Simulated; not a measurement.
# Molecular dynamics, with input and output: TiNH6ClO2 (part 1 of 3)

- system: TiNH6ClO2
- method: RKS PBE/def2-SVP

It belongs to a series of runs on one base structure; here: dynamics from the highest image of the converged band.

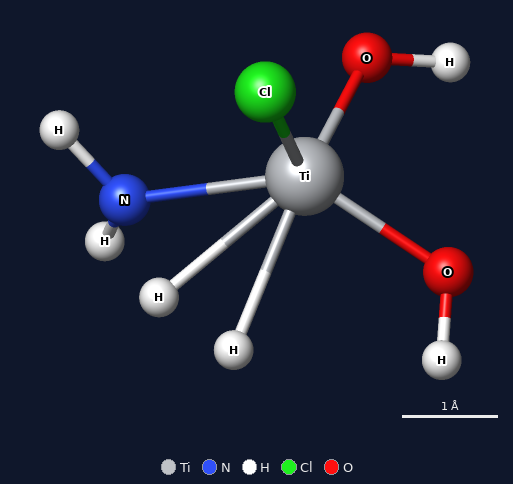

**Figure 1.** The structure as given in the input (ball-and-stick view, seen at a tilt). Sticks mark near contacts.

**Input file**
```yaml
crystal:
  periodic: [false, false, false]
  atoms:
    - { symbol: Ti, position_ang: [-0.031095, -0.12985, 0.196503] }
    - { symbol: "N", position_ang: [0.266602, 0.015238, 2.226568] }
    - { symbol: H, position_ang: [-0.417986, -0.26673, 2.93686] }
    - { symbol: H, position_ang: [0.82274, 0.814924, 2.558547] }
    - { symbol: Cl, position_ang: [1.920197, 0.55442, -0.609705] }
    - { symbol: O, position_ang: [-1.278419, 1.129969, -0.061179] }
    - { symbol: H, position_ang: [-2.09116, 0.998748, -0.584705] }
    - { symbol: O, position_ang: [-0.853147, -1.348845, -0.872032] }
    - { symbol: H, position_ang: [-0.592352, -2.282797, -0.776626] }
    - { symbol: H, position_ang: [0.607167, -1.852289, 1.010321] }
    - { symbol: H, position_ang: [0.704454, -1.141089, 1.748847] }
basis:
  gaussian: { orbitals: def2-SVP }
hamiltonian:
  xc: pbe
md:
  timestep: 0.5
  n_steps: 200
  ensemble: nve
  temperature: 100.0
  initial_velocities: maxwell_boltzmann
  seed: 6828
```

Hardware: 4 threads of Arm Neoverse V2, 24 GiB of memory available, shared host.

Command:
```bash
dft run input.yaml --threads 4 --pin off --max-ram 5120MiB --backend cpu --events-out ev --progress --plain --runs-dir out
```

**Log**
```
Engine: dft, aarch64-unknown-linux-gnu
Functional definition: PBE
  parameter kappa = 0.804
  parameter beta = 0.06672455060314922
  exchange = pbe_x(kappa = kappa, mu = beta*pi^2/3)
  correlation = pbe_c(beta = beta)
1381 factors; their error is unknown
mean field evaluation 1: about -41276.5962 eV, gradient 1.0e2 eV
mean field evaluation 2: about -40793.6166 eV, gradient 4.4e2 eV
mean field evaluation 4: about -41254.0941 eV, gradient 1.6e2 eV
mean field evaluation 8: about -41295.4456 eV, gradient 2.3e-1 eV
mean field -41295.44579292 eV, -1517.5796418314 hartree, gradient 1.7e-5 eV, S^2 0.000000; 0 other end points of the search recorded, 0 dependent functions left out
the calculation of the forces begins
reference -41295.44589330 eV, -1517.5796455202 hartree; 34, 34 occupied and 87, 87 virtual orbitals, 1381 factors
md step     0: t =     0.00 fs  T =   100.0 K  F+E_penalty+E_count = -41295.44579292 eV  E_kin = 0.116334 eV  conserved = -41295.32945892 eV  (49 SCF iters)
these checks for a lower state are left out or cut short: starts, cluster_reference, orbital_swaps, neighbouring_geometries, increment
1381 factors; their error is unknown
mean field evaluation 16: about -41295.4436 eV, gradient 5.3e-5 eV
mean field -41295.44357944 eV, -1517.5795604876 hartree, gradient 2.2e-5 eV, S^2 0.000000; 0 other end points of the search recorded, 0 dependent functions left out
the calculation of the forces begins
reference -41295.44367970 eV, -1517.5795641720 hartree; 34, 34 occupied and 87, 87 virtual orbitals, 1381 factors
md step     1: t =     0.50 fs  T =    98.1 K  F+E_penalty+E_count = -41295.44357944 eV  E_kin = 0.114172 eV  conserved = -41295.32940787 eV  (35 SCF iters)
[... from here on the SCF iterations and repeated set-up lines of each step are left out, up to the last step ...]
md step     2: t =     1.00 fs  T =    93.5 K  F+E_penalty+E_count = -41295.43801687 eV  E_kin = 0.108726 eV  conserved = -41295.32929047 eV  (35 SCF iters)
md step     3: t =     1.50 fs  T =    87.5 K  F+E_penalty+E_count = -41295.43092209 eV  E_kin = 0.101767 eV  conserved = -41295.32915531 eV  (35 SCF iters)
md step     4: t =     2.00 fs  T =    82.0 K  F+E_penalty+E_count = -41295.42440348 eV  E_kin = 0.095351 eV  conserved = -41295.32905255 eV  (34 SCF iters)
md step     5: t =     2.50 fs  T =    78.3 K  F+E_penalty+E_count = -41295.42007547 eV  E_kin = 0.091060 eV  conserved = -41295.32901557 eV  (34 SCF iters)
md step     6: t =     3.00 fs  T =    76.9 K  F+E_penalty+E_count = -41295.41852820 eV  E_kin = 0.089477 eV  conserved = -41295.32905147 eV  (35 SCF iters)
md step     7: t =     3.50 fs  T =    77.4 K  F+E_penalty+E_count = -41295.41920706 eV  E_kin = 0.090065 eV  conserved = -41295.32914216 eV  (35 SCF iters)
md step     8: t =     4.00 fs  T =    78.6 K  F+E_penalty+E_count = -41295.42070027 eV  E_kin = 0.091449 eV  conserved = -41295.32925105 eV  (35 SCF iters)
md step     9: t =     4.50 fs  T =    79.1 K  F+E_penalty+E_count = -41295.42131700 eV  E_kin = 0.091982 eV  conserved = -41295.32933519 eV  (35 SCF iters)
md step    10: t =     5.00 fs  T =    77.7 K  F+E_penalty+E_count = -41295.41976778 eV  E_kin = 0.090410 eV  conserved = -41295.32935803 eV  (35 SCF iters)
md step    11: t =     5.50 fs  T =    74.3 K  F+E_penalty+E_count = -41295.41573655 eV  E_kin = 0.086434 eV  conserved = -41295.32930272 eV  (35 SCF iters)
md step    12: t =     6.00 fs  T =    69.6 K  F+E_penalty+E_count = -41295.41012883 eV  E_kin = 0.080945 eV  conserved = -41295.32918379 eV  (35 SCF iters)
md step    13: t =     6.50 fs  T =    65.1 K  F+E_penalty+E_count = -41295.40482603 eV  E_kin = 0.075778 eV  conserved = -41295.32904846 eV  (35 SCF iters)
md step    14: t =     7.00 fs  T =    62.7 K  F+E_penalty+E_count = -41295.40194082 eV  E_kin = 0.072981 eV  conserved = -41295.32896007 eV  (34 SCF iters)
md step    15: t =     7.50 fs  T =    63.5 K  F+E_penalty+E_count = -41295.40284473 eV  E_kin = 0.073880 eV  conserved = -41295.32896518 eV  (34 SCF iters)
md step    16: t =     8.00 fs  T =    67.4 K  F+E_penalty+E_count = -41295.40746607 eV  E_kin = 0.078402 eV  conserved = -41295.32906426 eV  (34 SCF iters)
md step    17: t =     8.50 fs  T =    73.1 K  F+E_penalty+E_count = -41295.41428966 eV  E_kin = 0.085080 eV  conserved = -41295.32920921 eV  (34 SCF iters)
md step    18: t =     9.00 fs  T =    78.9 K  F+E_penalty+E_count = -41295.42109153 eV  E_kin = 0.091760 eV  conserved = -41295.32933134 eV  (34 SCF iters)
md step    19: t =     9.50 fs  T =    83.0 K  F+E_penalty+E_count = -41295.42598877 eV  E_kin = 0.096609 eV  conserved = -41295.32938005 eV  (34 SCF iters)
md step    20: t =    10.00 fs  T =    85.0 K  F+E_penalty+E_count = -41295.42822634 eV  E_kin = 0.098880 eV  conserved = -41295.32934593 eV  (34 SCF iters)
md step    21: t =    10.50 fs  T =    85.2 K  F+E_penalty+E_count = -41295.42834420 eV  E_kin = 0.099087 eV  conserved = -41295.32925767 eV  (34 SCF iters)
md step    22: t =    11.00 fs  T =    84.7 K  F+E_penalty+E_count = -41295.42775367 eV  E_kin = 0.098592 eV  conserved = -41295.32916159 eV  (35 SCF iters)
md step    23: t =    11.50 fs  T =    85.0 K  F+E_penalty+E_count = -41295.42802691 eV  E_kin = 0.098929 eV  conserved = -41295.32909769 eV  (36 SCF iters)
md step    24: t =    12.00 fs  T =    87.0 K  F+E_penalty+E_count = -41295.43026148 eV  E_kin = 0.101174 eV  conserved = -41295.32908714 eV  (37 SCF iters)
md step    25: t =    12.50 fs  T =    90.8 K  F+E_penalty+E_count = -41295.43474406 eV  E_kin = 0.105617 eV  conserved = -41295.32912736 eV  (35 SCF iters)
md step    26: t =    13.00 fs  T =    96.1 K  F+E_penalty+E_count = -41295.44096975 eV  E_kin = 0.111770 eV  conserved = -41295.32919937 eV  (35 SCF iters)
md step    27: t =    13.50 fs  T =   102.0 K  F+E_penalty+E_count = -41295.44792939 eV  E_kin = 0.118654 eV  conserved = -41295.32927554 eV  (23 SCF iters)
md step    28: t =    14.00 fs  T =   107.6 K  F+E_penalty+E_count = -41295.45454217 eV  E_kin = 0.125215 eV  conserved = -41295.32932673 eV  (35 SCF iters)
md step    29: t =    14.50 fs  T =   112.4 K  F+E_penalty+E_count = -41295.46011458 eV  E_kin = 0.130785 eV  conserved = -41295.32932926 eV  (36 SCF iters)
md step    30: t =    15.00 fs  T =   116.4 K  F+E_penalty+E_count = -41295.46470469 eV  E_kin = 0.135430 eV  conserved = -41295.32927443 eV  (35 SCF iters)
md step    31: t =    15.50 fs  T =   120.4 K  F+E_penalty+E_count = -41295.46924307 eV  E_kin = 0.140066 eV  conserved = -41295.32917712 eV  (35 SCF iters)
md step    32: t =    16.00 fs  T =   125.7 K  F+E_penalty+E_count = -41295.47527971 eV  E_kin = 0.146201 eV  conserved = -41295.32907921 eV  (36 SCF iters)
md step    33: t =    16.50 fs  T =   133.5 K  F+E_penalty+E_count = -41295.48434391 eV  E_kin = 0.155312 eV  conserved = -41295.32903171 eV  (35 SCF iters)
md step    34: t =    17.00 fs  T =   144.5 K  F+E_penalty+E_count = -41295.49716484 eV  E_kin = 0.168097 eV  conserved = -41295.32906796 eV  (35 SCF iters)
md step    35: t =    17.50 fs  T =   158.2 K  F+E_penalty+E_count = -41295.51317636 eV  E_kin = 0.183997 eV  conserved = -41295.32917973 eV  (35 SCF iters)
md step    36: t =    18.00 fs  T =   173.1 K  F+E_penalty+E_count = -41295.53065607 eV  E_kin = 0.201338 eV  conserved = -41295.32931757 eV  (35 SCF iters)
md step    37: t =    18.50 fs  T =   187.4 K  F+E_penalty+E_count = -41295.54747575 eV  E_kin = 0.218056 eV  conserved = -41295.32942018 eV  (35 SCF iters)
md step    38: t =    19.00 fs  T =   199.9 K  F+E_penalty+E_count = -41295.56203976 eV  E_kin = 0.232592 eV  conserved = -41295.32944747 eV  (35 SCF iters)
md step    39: t =    19.50 fs  T =   210.2 K  F+E_penalty+E_count = -41295.57390727 eV  E_kin = 0.244510 eV  conserved = -41295.32939747 eV  (36 SCF iters)
md step    40: t =    20.00 fs  T =   218.8 K  F+E_penalty+E_count = -41295.58384306 eV  E_kin = 0.254544 eV  conserved = -41295.32929899 eV  (35 SCF iters)
md step    41: t =    20.50 fs  T =   227.1 K  F+E_penalty+E_count = -41295.59339249 eV  E_kin = 0.264201 eV  conserved = -41295.32919151 eV  (23 SCF iters)
md step    42: t =    21.00 fs  T =   236.5 K  F+E_penalty+E_count = -41295.60426599 eV  E_kin = 0.275156 eV  conserved = -41295.32911015 eV  (34 SCF iters)
md step    43: t =    21.50 fs  T =   248.2 K  F+E_penalty+E_count = -41295.61778095 eV  E_kin = 0.288703 eV  conserved = -41295.32907767 eV  (34 SCF iters)
md step    44: t =    22.00 fs  T =   262.5 K  F+E_penalty+E_count = -41295.63448538 eV  E_kin = 0.305381 eV  conserved = -41295.32910459 eV  (34 SCF iters)
md step    45: t =    22.50 fs  T =   279.2 K  F+E_penalty+E_count = -41295.65398381 eV  E_kin = 0.324794 eV  conserved = -41295.32918938 eV  (34 SCF iters)
md step    46: t =    23.00 fs  T =   297.1 K  F+E_penalty+E_count = -41295.67497050 eV  E_kin = 0.345656 eV  conserved = -41295.32931430 eV  (34 SCF iters)
md step    47: t =    23.50 fs  T =   314.7 K  F+E_penalty+E_count = -41295.69550610 eV  E_kin = 0.366060 eV  conserved = -41295.32944659 eV  (34 SCF iters)
md step    48: t =    24.00 fs  T =   330.1 K  F+E_penalty+E_count = -41295.71354218 eV  E_kin = 0.384000 eV  conserved = -41295.32954203 eV  (34 SCF iters)
md step    49: t =    24.50 fs  T =   342.2 K  F+E_penalty+E_count = -41295.72761546 eV  E_kin = 0.398057 eV  conserved = -41295.32955843 eV  (34 SCF iters)
md step    50: t =    25.00 fs  T =   350.7 K  F+E_penalty+E_count = -41295.73748218 eV  E_kin = 0.408004 eV  conserved = -41295.32947863 eV  (34 SCF iters)
md step    51: t =    25.50 fs  T =   356.8 K  F+E_penalty+E_count = -41295.74435858 eV  E_kin = 0.415030 eV  conserved = -41295.32932852 eV  (33 SCF iters)
md step    52: t =    26.00 fs  T =   362.2 K  F+E_penalty+E_count = -41295.75051773 eV  E_kin = 0.421345 eV  conserved = -41295.32917232 eV  (33 SCF iters)
md step    53: t =    26.50 fs  T =   369.0 K  F+E_penalty+E_count = -41295.75831413 eV  E_kin = 0.429231 eV  conserved = -41295.32908332 eV  (35 SCF iters)
md step    54: t =    27.00 fs  T =   378.2 K  F+E_penalty+E_count = -41295.76908903 eV  E_kin = 0.439987 eV  conserved = -41295.32910233 eV  (33 SCF iters)
md step    55: t =    27.50 fs  T =   389.7 K  F+E_penalty+E_count = -41295.78256308 eV  E_kin = 0.453348 eV  conserved = -41295.32921523 eV  (23 SCF iters)
md step    56: t =    28.00 fs  T =   402.0 K  F+E_penalty+E_count = -41295.79704731 eV  E_kin = 0.467682 eV  conserved = -41295.32936500 eV  (34 SCF iters)
md step    57: t =    28.50 fs  T =   413.3 K  F+E_penalty+E_count = -41295.81030052 eV  E_kin = 0.480815 eV  conserved = -41295.32948596 eV  (34 SCF iters)
md step    58: t =    29.00 fs  T =   422.1 K  F+E_penalty+E_count = -41295.82053044 eV  E_kin = 0.490996 eV  conserved = -41295.32953417 eV  (33 SCF iters)
md step    59: t =    29.50 fs  T =   427.7 K  F+E_penalty+E_count = -41295.82707757 eV  E_kin = 0.497579 eV  conserved = -41295.32949882 eV  (33 SCF iters)
md step    60: t =    30.00 fs  T =   430.8 K  F+E_penalty+E_count = -41295.83059235 eV  E_kin = 0.501195 eV  conserved = -41295.32939768 eV  (34 SCF iters)
md step    61: t =    30.50 fs  T =   432.8 K  F+E_penalty+E_count = -41295.83276006 eV  E_kin = 0.503494 eV  conserved = -41295.32926626 eV  (34 SCF iters)
md step    62: t =    31.00 fs  T =   435.5 K  F+E_penalty+E_count = -41295.83573373 eV  E_kin = 0.506587 eV  conserved = -41295.32914715 eV  (34 SCF iters)
md step    63: t =    31.50 fs  T =   440.4 K  F+E_penalty+E_count = -41295.84144827 eV  E_kin = 0.512368 eV  conserved = -41295.32908012 eV  (34 SCF iters)
md step    64: t =    32.00 fs  T =   448.6 K  F+E_penalty+E_count = -41295.85098111 eV  E_kin = 0.521889 eV  conserved = -41295.32909222 eV  (34 SCF iters)
md step    65: t =    32.50 fs  T =   459.8 K  F+E_penalty+E_count = -41295.86412154 eV  E_kin = 0.534933 eV  conserved = -41295.32918880 eV  (33 SCF iters)
md step    66: t =    33.00 fs  T =   472.7 K  F+E_penalty+E_count = -41295.87929168 eV  E_kin = 0.549943 eV  conserved = -41295.32934825 eV  (34 SCF iters)
md step    67: t =    33.50 fs  T =   485.1 K  F+E_penalty+E_count = -41295.89390272 eV  E_kin = 0.564381 eV  conserved = -41295.32952211 eV  (33 SCF iters)
md step    68: t =    34.00 fs  T =   494.7 K  F+E_penalty+E_count = -41295.90512296 eV  E_kin = 0.575475 eV  conserved = -41295.32964798 eV  (33 SCF iters)
md step    69: t =    34.50 fs  T =   499.6 K  F+E_penalty+E_count = -41295.91086085 eV  E_kin = 0.581189 eV  conserved = -41295.32967143 eV  (23 SCF iters)
md step    70: t =    35.00 fs  T =   499.5 K  F+E_penalty+E_count = -41295.91060819 eV  E_kin = 0.581034 eV  conserved = -41295.32957406 eV  (34 SCF iters)
md step    71: t =    35.50 fs  T =   495.4 K  F+E_penalty+E_count = -41295.90572371 eV  E_kin = 0.576333 eV  conserved = -41295.32939036 eV  (34 SCF iters)
md step    72: t =    36.00 fs  T =   489.7 K  F+E_penalty+E_count = -41295.89891001 eV  E_kin = 0.569711 eV  conserved = -41295.32919864 eV  (34 SCF iters)
md step    73: t =    36.50 fs  T =   484.8 K  F+E_penalty+E_count = -41295.89303530 eV  E_kin = 0.563953 eV  conserved = -41295.32908215 eV  (34 SCF iters)
md step    74: t =    37.00 fs  T =   482.0 K  F+E_penalty+E_count = -41295.88987231 eV  E_kin = 0.560787 eV  conserved = -41295.32908514 eV  (34 SCF iters)
md step    75: t =    37.50 fs  T =   481.6 K  F+E_penalty+E_count = -41295.88942110 eV  E_kin = 0.560231 eV  conserved = -41295.32919052 eV  (33 SCF iters)
md step    76: t =    38.00 fs  T =   482.1 K  F+E_penalty+E_count = -41295.89014869 eV  E_kin = 0.560814 eV  conserved = -41295.32933426 eV  (34 SCF iters)
md step    77: t =    38.50 fs  T =   481.8 K  F+E_penalty+E_count = -41295.88994043 eV  E_kin = 0.560498 eV  conserved = -41295.32944256 eV  (34 SCF iters)
md step    78: t =    39.00 fs  T =   479.4 K  F+E_penalty+E_count = -41295.88721768 eV  E_kin = 0.557752 eV  conserved = -41295.32946598 eV  (34 SCF iters)
md step    79: t =    39.50 fs  T =   474.8 K  F+E_penalty+E_count = -41295.88170155 eV  E_kin = 0.552306 eV  conserved = -41295.32939525 eV  (34 SCF iters)
md step    80: t =    40.00 fs  T =   468.7 K  F+E_penalty+E_count = -41295.87456684 eV  E_kin = 0.545309 eV  conserved = -41295.32925792 eV  (34 SCF iters)
md step    81: t =    40.50 fs  T =   463.2 K  F+E_penalty+E_count = -41295.86801968 eV  E_kin = 0.538916 eV  conserved = -41295.32910374 eV  (33 SCF iters)
md step    82: t =    41.00 fs  T =   460.3 K  F+E_penalty+E_count = -41295.86451836 eV  E_kin = 0.535532 eV  conserved = -41295.32898666 eV  (34 SCF iters)
md step    83: t =    41.50 fs  T =   461.6 K  F+E_penalty+E_count = -41295.86592175 eV  E_kin = 0.536973 eV  conserved = -41295.32894835 eV  (23 SCF iters)
md step    84: t =    42.00 fs  T =   467.5 K  F+E_penalty+E_count = -41295.87283002 eV  E_kin = 0.543824 eV  conserved = -41295.32900638 eV  (33 SCF iters)
md step    85: t =    42.50 fs  T =   477.2 K  F+E_penalty+E_count = -41295.88431283 eV  E_kin = 0.555165 eV  conserved = -41295.32914772 eV  (34 SCF iters)
md step    86: t =    43.00 fs  T =   488.9 K  F+E_penalty+E_count = -41295.89812728 eV  E_kin = 0.568798 eV  conserved = -41295.32932940 eV  (34 SCF iters)
md step    87: t =    43.50 fs  T =   500.2 K  F+E_penalty+E_count = -41295.91140768 eV  E_kin = 0.581919 eV  conserved = -41295.32948863 eV  (34 SCF iters)
md step    88: t =    44.00 fs  T =   509.0 K  F+E_penalty+E_count = -41295.92165722 eV  E_kin = 0.592094 eV  conserved = -41295.32956340 eV  (33 SCF iters)
md step    89: t =    44.50 fs  T =   514.2 K  F+E_penalty+E_count = -41295.92770917 eV  E_kin = 0.598189 eV  conserved = -41295.32951990 eV  (33 SCF iters)
md step    90: t =    45.00 fs  T =   516.5 K  F+E_penalty+E_count = -41295.93023222 eV  E_kin = 0.600858 eV  conserved = -41295.32937465 eV  (34 SCF iters)
md step    91: t =    45.50 fs  T =   517.7 K  F+E_penalty+E_count = -41295.93145318 eV  E_kin = 0.602259 eV  conserved = -41295.32919443 eV  (33 SCF iters)
md step    92: t =    46.00 fs  T =   520.1 K  F+E_penalty+E_count = -41295.93411887 eV  E_kin = 0.605051 eV  conserved = -41295.32906762 eV  (33 SCF iters)
md step    93: t =    46.50 fs  T =   525.3 K  F+E_penalty+E_count = -41295.94016099 eV  E_kin = 0.611107 eV  conserved = -41295.32905398 eV  (33 SCF iters)
md step    94: t =    47.00 fs  T =   533.5 K  F+E_penalty+E_count = -41295.94977806 eV  E_kin = 0.620623 eV  conserved = -41295.32915467 eV  (33 SCF iters)
md step    95: t =    47.50 fs  T =   543.3 K  F+E_penalty+E_count = -41295.96140968 eV  E_kin = 0.632094 eV  conserved = -41295.32931574 eV  (34 SCF iters)
md step    96: t =    48.00 fs  T =   552.8 K  F+E_penalty+E_count = -41295.97255266 eV  E_kin = 0.643092 eV  conserved = -41295.32946094 eV  (33 SCF iters)
md step    97: t =    48.50 fs  T =   559.9 K  F+E_penalty+E_count = -41295.98092563 eV  E_kin = 0.651393 eV  conserved = -41295.32953227 eV  (23 SCF iters)
md step    98: t =    49.00 fs  T =   563.8 K  F+E_penalty+E_count = -41295.98539640 eV  E_kin = 0.655889 eV  conserved = -41295.32950723 eV  (33 SCF iters)
md step    99: t =    49.50 fs  T =   564.7 K  F+E_penalty+E_count = -41295.98634461 eV  E_kin = 0.656942 eV  conserved = -41295.32940285 eV  (33 SCF iters)
md step   100: t =    50.00 fs  T =   564.0 K  F+E_penalty+E_count = -41295.98541260 eV  E_kin = 0.656152 eV  conserved = -41295.32926098 eV  (33 SCF iters)
md step   101: t =    50.50 fs  T =   563.6 K  F+E_penalty+E_count = -41295.98483720 eV  E_kin = 0.655703 eV  conserved = -41295.32913441 eV  (33 SCF iters)
md step   102: t =    51.00 fs  T =   565.2 K  F+E_penalty+E_count = -41295.98662279 eV  E_kin = 0.657555 eV  conserved = -41295.32906752 eV  (33 SCF iters)
md step   103: t =    51.50 fs  T =   569.7 K  F+E_penalty+E_count = -41295.99183481 eV  E_kin = 0.662750 eV  conserved = -41295.32908442 eV  (33 SCF iters)
md step   104: t =    52.00 fs  T =   576.8 K  F+E_penalty+E_count = -41296.00021742 eV  E_kin = 0.671035 eV  conserved = -41295.32918247 eV  (33 SCF iters)
md step   105: t =    52.50 fs  T =   585.3 K  F+E_penalty+E_count = -41296.01024650 eV  E_kin = 0.680917 eV  conserved = -41295.32932966 eV  (33 SCF iters)
md step   106: t =    53.00 fs  T =   593.2 K  F+E_penalty+E_count = -41296.01962490 eV  E_kin = 0.690149 eV  conserved = -41295.32947610 eV  (33 SCF iters)
```

Run time: the PBE/def2-SVP dynamics run behind this (11 atoms in its input) took 4.7 min on 4 threads of Arm Neoverse V2. The machine was shared, and the program was a development build.
